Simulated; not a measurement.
# LiNO3: a trial structure relaxed, part 2 of 3

Where does LiNO3 go from the start given, ScFeO3 type (R3c, No. 161)?

DFT PBE, scalar-relativistic, plane waves, PAW.

## 3. Rough relaxation on the coarse mesh

The input, input.yaml:

```yaml
crystal:
  lattice:
    - [2.5299292217, 1.4606553172, 4.5230179749]
    - [-2.5299292217, 1.4606553172, 4.5230179749]
    - [0.0, -2.9213106344, 4.5230179749]
  atoms:
    - { symbol: Li, position: [0.2105, 0.2105, 0.2105] }
    - { symbol: Li, position: [0.7105, 0.7105, 0.7105] }
    - { symbol: "N", position: [0.0, 0.0, 0.0], spin: -0.32 }
    - { symbol: "N", position: [0.5, 0.5, 0.5], spin: -0.32 }
    - { symbol: O, position: [0.1205, 0.3997, 0.7933], spin: 0.76 }
    - { symbol: O, position: [0.7933, 0.1205, 0.3997], spin: 0.76 }
    - { symbol: O, position: [0.3997, 0.7933, 0.1205], spin: 0.76 }
    - { symbol: O, position: [0.2933, 0.8997, 0.6205], spin: 0.76 }
    - { symbol: O, position: [0.8997, 0.6205, 0.2933], spin: 0.76 }
    - { symbol: O, position: [0.6205, 0.2933, 0.8997], spin: 0.76 }
basis:
  ecutwfc: 420
kpoints:
  mp_grid: { grid: [6, 6, 6] }
hamiltonian:
  xc: pbe
scf:
  occupations: { method: gaussian, width: 0.1 }
  lower_state_search: "off"
output:
  forces: true
  stress: true
  eigenvalues: true
  populations: true
magnetization:
  spin_polarized: true
relax:
  adjacent_minimum: "off"
  f_tol: 0.04
  max_steps: 70
  cell: { stress_tol: 0.4 }
```

The run is started by

```bash
$ dft run input.yaml --threads 1 --pin off --max-ram 2560MiB --backend cpu --events-out ev --progress --plain --runs-dir out
```

Standard output:

```text
Warning: RAYON_NUM_THREADS=1 ignored (pool sized by the plan → 1); use --threads N
Engine: dft, aarch64-unknown-linux-gnu
Pseudopotentials: kind: paw
Pseudopotential: Li, paw, valence charge 3, recommended cutoff 420 eV (normal), Li.paw
Pseudopotential: N, paw, valence charge 5, recommended cutoff 420 eV (normal), N.paw
Pseudopotential: O, paw, valence charge 6, recommended cutoff 420 eV (normal), O.paw
Functional definition: PBE
  parameter kappa = 0.804
  parameter beta = 0.06672455060314922
  exchange = pbe_x(kappa = kappa, mu = beta*pi^2/3)
  correlation = pbe_c(beta = beta)
Crystal: 10 atoms, lattice volume = 100.285 Å³
Basis set: ecut = 420 eV, 1923 PW (Γ), exchange–correlation on 72×72×72 points (8 copies of the dense FFT grid, shifted against one another)
Bands: 39, of which v1, the nominal top of the filled ones, is band 26 counted from 1 (25 counted from 0)
Symmetry: 6 space group operations
Space group: R3c (ITA 161), of the structure as read, at distance tolerance 4.6e-5 Å
Magnetic group: BNS 161.69 (UNI 1299), of the structure as read, at distance tolerance 4.6e-5 Å
k-points: 32 of 216 (time reversal used)
Non-local potential: Li, projectors of the file, l = 0: 3, l = 1: 2, l = 2: 1
Non-local potential: N, projectors of the file, l = 0: 2, l = 1: 2, l = 2: 1
Non-local potential: O, projectors of the file, l = 0: 2, l = 1: 2, l = 2: 1
PAW form: soft (Blöchl's): semilocal exchange-correlation on the pseudo side does not see the compensation charge
PAW one-centre angular grid: Li, 110 points (default); XC on 64 Gauss nodes
PAW one-centre angular grid: N, 110 points (default); XC on 64 Gauss nodes
PAW one-centre angular grid: O, 110 points (default); XC on 64 Gauss nodes
Initial density: superposition of atomic densities (chi_scale 0.1, normalization cell, long waves kept (reshape's long-wave potential 0.01 eV rms))
Starting moments: Σ|m| = 5.2 μB on 8 of 10 sites
Initial wavefunctions: pseudopotential atomic-orbital guess
Functional: x = pbe(κ = 0.804, μ = 0.2195149727645171), c = pbe(β = 0.06672455060314922)
SCF iter   1: F=—  HF=-4561.003036 eV  |F-HF|=—  |Δ(HF+E_count)|=         —  Δρ=6.84e-2 (↑5.00e-2 ↓6.84e-2)  dr2=1.54e1  dr2_m=2.57e-1  M=3.556 μB ∫|m|=4.244 μB  β_m=0.30  ethr=3.10e-3  ⟨swp⟩=5.4  Hψ=10245  notcnv=0  defer=15
preconditioner: auto → Kerker (q_TF=auto, 2.445 Å⁻¹)  [metal: Δε(μ)=0.011 eV  Ē_g=13.035 eV  σ=0.100 eV  W_gap=0.06  n_scr=20 (ndim 8)  ℏωp=25.7 eV  f_vac=0.000  D(μ)=7.01/eV (n_scr^D=70)]
spin=Collinear: Kerker preconditioning applied to the charge; magnetization (m = ρ↑ − ρ↓) channel mixes plain (no charge-response kernel on spin).
SCF iter   2: F=—  HF=-4558.960803 eV  |F-HF|=—  |Δ(HF+E_count)|=    2.04e0  Δρ=4.06e-2 (↑2.81e-2 ↓4.06e-2)  dr2=2.50e0  dr2_m=1.84e-1  M=3.933 μB ∫|m|=4.862 μB  β_m=1.00  ethr=3.10e-3  ⟨swp⟩=2.0  Hψ=4672  notcnv=0  defer=320
SCF iter   3: F=—  HF=-4558.597141 eV  |F-HF|=—  |Δ(HF+E_count)|=   3.64e-1  Δρ=2.51e-2 (↑2.09e-2 ↓2.51e-2)  dr2=1.45e0  dr2_m=2.55e-2  M=3.990 μB ∫|m|=5.053 μB  β_m=1.00  ethr=3.10e-3  ⟨swp⟩=1.9  Hψ=2417  notcnv=0  defer=320
SCF iter   4: F=—  HF=-4558.078637 eV  |F-HF|=—  |Δ(HF+E_count)|=   5.19e-1  Δρ=1.36e-2 (↑9.83e-3 ↓1.36e-2)  dr2=1.79e-1  dr2_m=2.16e-2  M=4.000 μB ∫|m|=5.244 μB  β_m=1.00  ethr=2.78e-3  ⟨swp⟩=2.9  Hψ=4222  notcnv=0  defer=320
SCF iter   5: F=—  HF=-4558.110163 eV  |F-HF|=—  |Δ(HF+E_count)|=   3.15e-2  Δρ=6.06e-3 (↑5.57e-3 ↓6.06e-3)  dr2=1.06e-1  dr2_m=2.16e-3  M=3.999 μB ∫|m|=5.302 μB  β_m=1.00  ethr=3.44e-4  ⟨swp⟩=1.7  Hψ=3414  notcnv=0  defer=320
SCF iter   6: F=—  HF=-4558.097950 eV  |F-HF|=—  |Δ(HF+E_count)|=   1.22e-2  Δρ=2.31e-3 (↑2.31e-3 ↓2.03e-3)  dr2=1.02e-2  dr2_m=2.29e-4  M=3.999 μB ∫|m|=5.326 μB  β_m=0.30  ethr=2.04e-4  ⟨swp⟩=2.0  Hψ=4352  notcnv=0  defer=320
Mixer restart at iter 6: flushing history
spin-set hold released at iteration 6 (site moments contracting): the magnetisation degrees of freedom join the quasi-Newton model from the next iteration; the mixer history was flushed
SCF iter   7: F=—  HF=-4558.107611 eV  |F-HF|=—  |Δ(HF+E_count)|=   9.66e-3  Δρ=1.54e-3 (↑1.54e-3 ↓1.42e-3)  dr2=4.45e-3  dr2_m=2.86e-4  M=4.000 μB ∫|m|=5.345 μB  β_m=0.63  ethr=1.95e-5  ⟨swp⟩=1.0  Hψ=2176  notcnv=0  defer=320
SCF iter   8: F=—  HF=-4558.120270 eV  |F-HF|=—  |Δ(HF+E_count)|=   1.27e-2  Δρ=1.80e-3 (↑1.80e-3 ↓9.95e-4)  dr2=7.70e-3  dr2_m=3.15e-4  M=4.000 μB ∫|m|=5.387 μB  β_m=0.55  ethr=8.56e-6  ⟨swp⟩=2.0  Hψ=3452  notcnv=0  defer=320
SCF iter   9: F=—  HF=-4558.119980 eV  |F-HF|=—  |Δ(HF+E_count)|=   2.90e-4  Δρ=8.74e-4 (↑4.31e-4 ↓8.74e-4)  dr2=6.47e-4  dr2_m=3.07e-4  M=4.000 μB ∫|m|=5.407 μB  β_m=0.77  ethr=8.56e-6  ⟨swp⟩=1.5  Hψ=2682  notcnv=0  defer=320
SCF iter  10: F=—  HF=-4558.120316 eV  |F-HF|=—  |Δ(HF+E_count)|=   3.35e-4  Δρ=2.26e-4 (↑2.26e-4 ↓1.93e-4)  dr2=6.42e-5  dr2_m=3.15e-5  M=4.000 μB ∫|m|=5.435 μB  β_m=0.89  ethr=1.24e-6  ⟨swp⟩=2.5  Hψ=3704  notcnv=0  defer=320
SCF iter  11: F=—  HF=-4558.120367 eV  |F-HF|=—  |Δ(HF+E_count)|=   5.10e-5  Δρ=8.27e-5 (↑5.50e-5 ↓8.27e-5)  dr2=3.27e-6  dr2_m=3.52e-6  M=4.000 μB ∫|m|=5.448 μB  β_m=0.94  ethr=1.23e-7  ⟨swp⟩=2.0  Hψ=3661  notcnv=0  defer=320
SCF iter  12: F=—  HF=-4558.120373 eV  |F-HF|=—  |Δ(HF+E_count)|=   6.08e-6  Δρ=2.40e-5 (↑1.18e-5 ↓2.40e-5)  dr2=2.38e-7  dr2_m=2.47e-7  M=4.000 μB ∫|m|=5.453 μB  β_m=0.97  ethr=6.30e-9  ⟨swp⟩=2.0  Hψ=3719  notcnv=0  defer=320
iter 13 did not close the SCF: its close was put off for a magnetic moment that had not settled (scf_convergence_deferred on its scf_iter line)
SCF iter  13: F=-4558.120373 eV  HF=-4558.120373 eV  |F-HF|=4.94e-9  |Δ(HF+E_count)|=   2.93e-7  Δρ=6.33e-6 (↑3.93e-6 ↓6.33e-6)  dr2=3.55e-8  dr2_m=1.90e-8  M=4.000 μB ∫|m|=5.453 μB  β_m=0.99  ethr=1.92e-10  ⟨swp⟩=11.0  Hψ=11242  notcnv=0
SCF iter  14: F=-4558.120373 eV  HF=-4558.120373 eV  |F-HF|=2.89e-9  |Δ(HF+E_count)|=   2.38e-8  Δρ=2.68e-6 (↑9.98e-7 ↓2.68e-6)  dr2=2.97e-9  dr2_m=2.53e-9  M=4.000 μB ∫|m|=5.454 μB  ethr=6.83e-11  ⟨swp⟩=1.2  Hψ=6588  notcnv=0
SCF 1 converged in 14 iterations: F = -4558.120373 eV  dr2 = 2.97e-9
relax step   1: F+E_penalty+E_count = -4558.12037317 eV  Δ(F+E_penalty+E_count) = +0.000e0 eV  max|allowed force component| = 2.763e0 eV/Å  Δτ_max = 0.0000 Å  P = -14.633 GPa  Ω = 100.285 Å³  (14 SCF iters, dr2 threshold 1.00e-7 eV, accepted)
[... from here on, the SCF cycles and remarks between the steps are left out ...]
relax step   2: F+E_penalty+E_count = -4560.92564211 eV  Δ(F+E_penalty+E_count) = -2.805e0 eV  max|allowed force component| = 5.568e0 eV/Å  Δτ_max = 0.1093 Å  P = -11.453 GPa  Ω = 91.680 Å³  energy of the carried Pulay correction = +4.888e-2 eV  (10 SCF iters, dr2 threshold 1.00e-6 eV, accepted)
relax step   3: F+E_penalty+E_count = -4564.21013487 eV  Δ(F+E_penalty+E_count) = -3.284e0 eV  max|allowed force component| = 6.303e0 eV/Å  Δτ_max = 0.0971 Å  P = -12.487 GPa  Ω = 90.235 Å³  energy of the carried Pulay correction = +5.753e-2 eV  (8 SCF iters, dr2 threshold 1.00e-6 eV, accepted)
relax step   4: F+E_penalty+E_count = -4571.87655633 eV  Δ(F+E_penalty+E_count) = -7.666e0 eV  max|allowed force component| = 8.290e0 eV/Å  Δτ_max = 0.1968 Å  P = -9.336 GPa  Ω = 87.279 Å³  energy of the carried Pulay correction = +7.563e-2 eV  (10 SCF iters, dr2 threshold 1.00e-6 eV, accepted)
relax step   5: F+E_penalty+E_count = -4574.83977156 eV  Δ(F+E_penalty+E_count) = -2.963e0 eV  max|allowed force component| = 4.068e0 eV/Å  Δτ_max = 0.1962 Å  P = -11.876 GPa  Ω = 90.798 Å³  energy of the carried Pulay correction = +5.415e-2 eV  (9 SCF iters, dr2 threshold 1.00e-6 eV, accepted)
relax step   6: F+E_penalty+E_count = -4576.02911536 eV  Δ(F+E_penalty+E_count) = -1.189e0 eV  max|allowed force component| = 3.162e0 eV/Å  Δτ_max = 0.1122 Å  P = -10.588 GPa  Ω = 95.610 Å³  energy of the carried Pulay correction = +2.603e-2 eV  (8 SCF iters, dr2 threshold 1.00e-6 eV, accepted)
relax step   7: F+E_penalty+E_count = -4576.69350212 eV  Δ(F+E_penalty+E_count) = -6.644e-1 eV  max|allowed force component| = 1.047e0 eV/Å  Δτ_max = 0.0420 Å  P = -3.744 GPa  Ω = 98.018 Å³  energy of the carried Pulay correction = +1.247e-2 eV  (8 SCF iters, dr2 threshold 1.00e-6 eV, accepted)
relax step   8: F+E_penalty+E_count = -4576.78413232 eV  Δ(F+E_penalty+E_count) = -9.063e-2 eV  max|allowed force component| = 1.621e-1 eV/Å  Δτ_max = 0.1075 Å  P = +1.726 GPa  Ω = 96.442 Å³  energy of the carried Pulay correction = +2.131e-2 eV  (8 SCF iters, dr2 threshold 1.00e-6 eV, accepted)
relax step   9: F+E_penalty+E_count = -4576.78426941 eV  Δ(F+E_penalty+E_count) = -1.371e-4 eV  max|allowed force component| = 1.665e-2 eV/Å  Δτ_max = 0.0084 Å  P = -0.544 GPa  Ω = 98.983 Å³  energy of the carried Pulay correction = +7.127e-3 eV  (7 SCF iters, dr2 threshold 1.00e-6 eV, accepted)
relax step  10: F+E_penalty+E_count = -4576.79024968 eV  Δ(F+E_penalty+E_count) = -5.980e-3 eV  max|allowed force component| = 1.801e-3 eV/Å  Δτ_max = 0.0014 Å  P = -0.019 GPa  Ω = 98.229 Å³  energy of the carried Pulay correction = +1.129e-2 eV  (6 SCF iters, dr2 threshold 1.00e-6 eV, accepted)
relax step  11: F+E_penalty+E_count = -4576.85197458 eV  Δ(F+E_penalty+E_count) = -6.172e-2 eV  max|allowed force component| = 1.807e-3 eV/Å  Δτ_max = 0.0000 Å  P = +0.715 GPa  Ω = 98.229 Å³  stress off target by 2.70e0 GPa  SCF on the basis re-selected at this cell (its energy is not comparable with the rows above)  (6 SCF iters)
relax step  12: F+E_penalty+E_count = -4576.87163133 eV  Δ(F+E_penalty+E_count) = -1.966e-2 eV  max|allowed force component| = 1.253e-2 eV/Å  Δτ_max = 0.0110 Å  P = +0.644 GPa  Ω = 98.796 Å³  energy of the carried Pulay correction = -5.255e-3 eV  (8 SCF iters, dr2 threshold 1.00e-6 eV, accepted)
relax step  13: F+E_penalty+E_count = -4576.86726226 eV  Δ(F+E_penalty+E_count) = +4.369e-3 eV  max|allowed force component| = 1.180e-2 eV/Å  Δτ_max = 0.0046 Å  P = +0.337 GPa  Ω = 99.540 Å³  energy of the carried Pulay correction = -1.065e-2 eV  (7 SCF iters, dr2 threshold 1.00e-6 eV, accepted)
relax step  14: F+E_penalty+E_count = -4576.86797778 eV  Δ(F+E_penalty+E_count) = -7.155e-4 eV  max|allowed force component| = 6.381e-3 eV/Å  Δτ_max = 0.0052 Å  P = +0.038 GPa  Ω = 99.894 Å³  energy of the carried Pulay correction = -1.204e-2 eV  (7 SCF iters, dr2 threshold 1.00e-6 eV, accepted)
relax step  15: F+E_penalty+E_count = -4576.88616141 eV  Δ(F+E_penalty+E_count) = -1.818e-2 eV  max|allowed force component| = 6.153e-3 eV/Å  Δτ_max = 0.0000 Å  P = +0.318 GPa  Ω = 99.894 Å³  stress off target by 7.64e-1 GPa  SCF on the basis re-selected at this cell (its energy is not comparable with the rows above)  (5 SCF iters)
relax step  16: F+E_penalty+E_count = -4576.87519135 eV  Δ(F+E_penalty+E_count) = +1.097e-2 eV  max|allowed force component| = 3.928e-1 eV/Å  Δτ_max = 0.0076 Å  P = +1.416 GPa  Ω = 100.882 Å³  energy of the carried Pulay correction = -6.267e-3 eV  (7 SCF iters, dr2 threshold 1.00e-6 eV, rejected (line search))
relax step  17: F+E_penalty+E_count = -4576.88497214 eV  Δ(F+E_penalty+E_count) = +1.189e-3 eV  max|allowed force component| = 7.410e-3 eV/Å  Δτ_max = 0.0004 Å  P = +0.224 GPa  Ω = 100.310 Å³  energy of the carried Pulay correction = -2.631e-3 eV  (9 SCF iters, accepted)
relax step  18: F+E_penalty+E_count = -4576.88180928 eV  Δ(F+E_penalty+E_count) = +3.163e-3 eV  max|allowed force component| = 2.607e-2 eV/Å  Δτ_max = 0.0010 Å  P = -0.093 GPa  Ω = 100.914 Å³  energy of the carried Pulay correction = -6.708e-3 eV  (6 SCF iters, dr2 threshold 5.65e-7 eV, accepted)
relax step  19: F+E_penalty+E_count = -4576.88910505 eV  Δ(F+E_penalty+E_count) = -7.296e-3 eV  max|allowed force component| = 2.622e-2 eV/Å  Δτ_max = 0.0000 Å  P = -0.062 GPa  Ω = 100.914 Å³  stress off target by 1.67e-1 GPa  SCF on the basis re-selected at this cell (its energy is not comparable with the rows above)  (4 SCF iters)
basis re-selected at this cell: Δ(F+E_penalty+E_count) = -7.296e-3 eV, ΔP = +0.031 GPa vs the last step (what re-selecting the basis moved, of the pressure what is left beyond the Pulay correction that the steps carried, after the strain that the cell walked since its last selection, with what the two solves' SCF thresholds leave and, on support functions, any second-order correction that the steps lacked; it is no measure of the basis error at this ecutwfc). This SCF's stress stands 1.67e-1 GPa from its target on what of the cell is left free (relax.cell.stress_tol is 4.00e-1 GPa) and its largest allowed force component is 2.62e-2 eV/Å (relax.f_tol is 4.00e-2 eV/Å): within both
SCF converged after 4 iterations
Magnetization: 0.0000 μB (26.0000 up, 26.0000 down)
Absolute magnetization: 0.0000 μB (∫|ρ↑−ρ↓|, with the PAW one-centre terms)
Spin contamination: 0.0000 ħ² per cell (⟨S²⟩ above its minimum at these occupations)
Per-site moments (μB) at R_I (Å): [(5.7601637826854844e-9, 0.9029163783699845), (5.760163931811086e-9, 0.902916378369984), (2.5837350143466934e-8, 0.5205668901202025), (2.5837350147958392e-8, 0.5205668901202025), (-3.966529534814851e-8, 0.5205668901202029), (-3.9665295320292006e-8, 0.5205668901202029), (-3.966529531409328e-8, 0.5205668901202025), (-3.966529532762969e-8, 0.5205668901202026), (-3.96652953217921e-8, 0.5205668901202027), (-3.966529530018527e-8, 0.5205668901202025)]
Free energy (F): -4576.889105 eV
Harris-Foulkes:  -4576.889105 eV  (|F-HF|=1.25e-7)
Internal energy: -4576.889105 eV  (E = F + TS)
E sigma→0 (E₀):  -4576.889105 eV
Fermi energy:    3.930899 eV
--- Per-component energies (eV) ---
  E_band       = -468.672593
  E_kinetic    = 1353.527670
  E_local      = -3432.392970  (includes V_loc(G=0)·N_el)
  E_nonlocal   = 313.837349
  E_hartree    = 1154.935106
  E_xc         = -577.604253
  E_vxc        = -736.101196  (∫ρ·V_xc dr)
  E_paw        = -1244.388180  (= ΣΔE_a)
  E_vpaw       = -277.431261  (= ΣTr[D̂ρ^β])
  E_aug_tail   = 0.014552  (compensation charges beyond the density's cutoff)
  E_ewald      = -2144.818381
  E_smearing   = -0.000000  (= −TS)
  E_closure    = 0.000000  (closes the sum)
  Σ components = -4576.889105   (vs F -4576.889105, Δ=0.00e0)
--- Forces (eV/Å), atoms counted from 1 ---
  atom   1  Li    -0.00000000     0.00000000     0.00031558
  atom   2  Li    -0.00000000     0.00000000     0.00031558
  atom   3  N      0.00000000     0.00000000    -0.00031109
  atom   4  N     -0.00000000    -0.00000000    -0.00031109
  atom   5  O      0.01326488     0.02262271    -0.00000191
  atom   6  O     -0.02622428     0.00017637    -0.00000191
  atom   7  O      0.01295940    -0.02279908    -0.00000191
  atom   8  O     -0.01295940    -0.02279908    -0.00000191
  atom   9  O     -0.01326488     0.02262271    -0.00000191
  atom  10  O      0.02622428     0.00017637    -0.00000191
  max |Σ_I F_I| component: 2.46e-6 eV/Å
--- Stress (GPa, compression-positive) ---
       -0.167210      -0.000000      -0.000000
       -0.000000      -0.167210      -0.000000
       -0.000000      -0.000000       0.147816
  P = ⅓ Tr σ = -0.0622 GPa (-0.622 kbar)
--- Band table (eV; the first three rows and the last of 64) ---
  k-point 0 ↑: bands = ["-40.8896", "-40.8873", "-23.1748", "-22.9845", "-17.5883", "-17.5883", "-17.4811", "-17.4811", "-7.6171", "-7.3808", "-5.8396", "-5.0060", "-5.0060", "-4.7096", "-4.7096", "-4.6175", "0.3883", "0.3883", "0.3887", "0.3887", "0.8273", "0.8273", "1.4626", "1.4626", "1.5481", "1.6989", "5.4692", "6.1468", "8.9302", "11.1939", "13.4245", "13.4245", "13.8101", "13.8425", "14.5280", "14.5280", "14.6926", "14.6926", "15.7978"]
[... 3 lines left out ...]
--- Relaxed structure (16 steps of the walk, 15 accepted, 3 SCFs on fresh bases) ---
  F+E_penalty+E_count = -4576.88910505 eV   max|allowed force component| = 2.622e-2 eV/Å   (the final SCF, on the basis selected at the relaxed cell)
  cell:  # Å, volume = 100.9141 Å³
    - [2.3809627078852618, 1.3746494603280166, 5.13873092946484]
    - [-2.3809627078852618, 1.3746494603280166, 5.13873092946484]
    - [-6.921904520638574e-33, -2.7492989206560328, 5.13873092946484]
  atoms:
    - { symbol: Li, position: [0.20477290422784186, 0.20477290422784186, 0.2047729042278419] }
    - { symbol: Li, position: [0.704772904227842, 0.704772904227842, 0.7047729042278421] }
    - { symbol: N, position: [-0.04519301552918926, -0.04519301552918926, -0.04519301552918928] }
    - { symbol: N, position: [0.45480698447081086, 0.45480698447081086, 0.4548069844708109] }
    - { symbol: O, position: [0.18977533173489658, 0.45484000720863593, 0.7198047723578149] }
    - { symbol: O, position: [0.7198047723578149, 0.18977533173489652, 0.45484000720863593] }
    - { symbol: O, position: [0.4548400072086358, 0.7198047723578148, 0.1897753317348968] }
    - { symbol: O, position: [0.21980477235781504, 0.954840007208636, 0.689775331734897] }
    - { symbol: O, position: [0.954840007208636, 0.6897753317348967, 0.21980477235781504] }
    - { symbol: O, position: [0.6897753317348967, 0.21980477235781481, 0.9548400072086363] }
--- Löwdin populations: 10 sites ---
  site symbol       q [e]    m [muB]
     0     Li      2.2728     0.0000
     1     Li      2.2728     0.0000
     2      N      4.1820     0.0000
     3      N      4.1820     0.0000
     4      O      6.4347    -0.0000
     5      O      6.4347    -0.0000
     6      O      6.4347    -0.0000
     7      O      6.4347    -0.0000
     8      O      6.4347    -0.0000
     9      O      6.4347    -0.0000
  spilling = 0.009271 (of n_electrons = 52.000000)
```

Run time: 9.3 min. Hardware: 1 thread of Arm Neoverse V2, shared host; peak memory 0.51 GiB.

Relaxation path:

```
step  energy from step 1 (eV/cell)  largest force component (eV/Å)  pressure (GPa)  volume (Å³)
   1                        0.0000                          2.7634          -14.63       100.28
   2                       -2.8053                          5.5683          -11.45        91.68
   3                       -6.0898                          6.3031          -12.49        90.24
   4                      -13.7562                          8.2901           -9.34        87.28
   5                      -16.7194                          4.0682          -11.88        90.80
   6                      -17.9087                          3.1622          -10.59        95.61
   7                      -18.5731                          1.0467           -3.74        98.02
   8                      -18.6638                          0.1621            1.73        96.44
   9                      -18.6639                          0.0167           -0.54        98.98
  10                      -18.6699                          0.0018           -0.02        98.23
  11                      -18.7316                          0.0018            0.72        98.23
  12                      -18.7513                          0.0125            0.64        98.80
  13                      -18.7469                          0.0118            0.34        99.54
  14                      -18.7476                          0.0064            0.04        99.89
  15                      -18.7658                          0.0062            0.32        99.89
  16                      -18.7548                          0.3928            1.42       100.88
  17                      -18.7646                          0.0074            0.22       100.31
  18                      -18.7614                          0.0261           -0.09       100.91
  19                      -18.7687                          0.0262           -0.06       100.91
```

Step 1 is the start. Steps 11, 15, 19 each repeat the geometry before them on a plane-wave basis chosen anew, so the energy can jump there without any move. Step 16 was tried and not accepted. The walk judges its steps with a correction for the finite basis (Pulay term) that this column leaves out, so accepted steps can climb here and lower ones be refused.

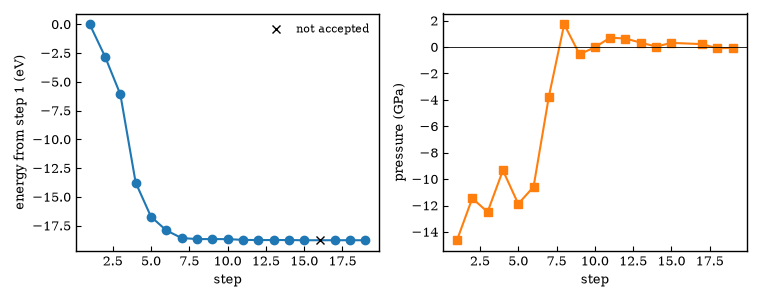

Energy and pressure along the relaxation.

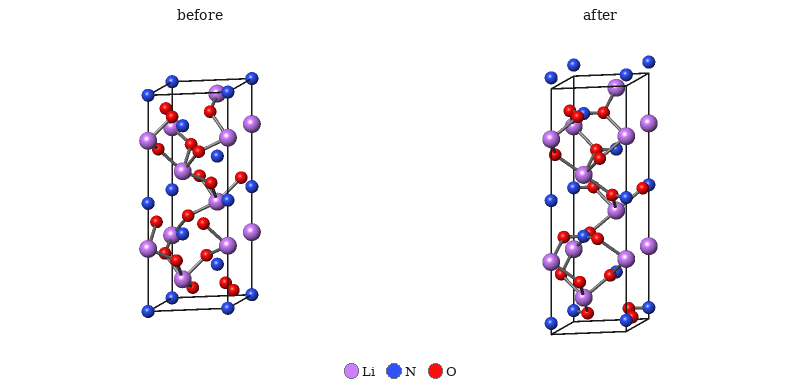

Before and after, at one scale.

Lengths and angles in the start's conventional setting:

|  | before | after | change |
| --- | --- | --- | --- |
| a (Å) | 5.060 | 4.762 | -5.9 % |
| b (Å) | 5.060 | 4.762 | -5.9 % |
| c (Å) | 13.569 | 15.416 | +13.6 % |
| volume (Å³/atom) | 10.03 | 10.09 | +0.6 % |
| shortest distance (Å) | 1.907 | 1.262 | -33.8 % |
| space group (0.01 Å) | R3c | R-3c | changed |

Forces and stress were held to the start's 6 operations: a distortion of lower symmetry was not tested.

Per atom:

```
atom  Löwdin electrons
 Li1              2.27
 Li2              2.27
  N3              4.18
  N4              4.18
  O5              6.43
  O6              6.43
  O7              6.43
  O8              6.43
  O9              6.43
 O10              6.43
```

The Löwdin counts miss 0.48 of the 52 electrons, which the atomic orbitals do not span, so they are no charges.

(Part 2 of 3 ends here.)
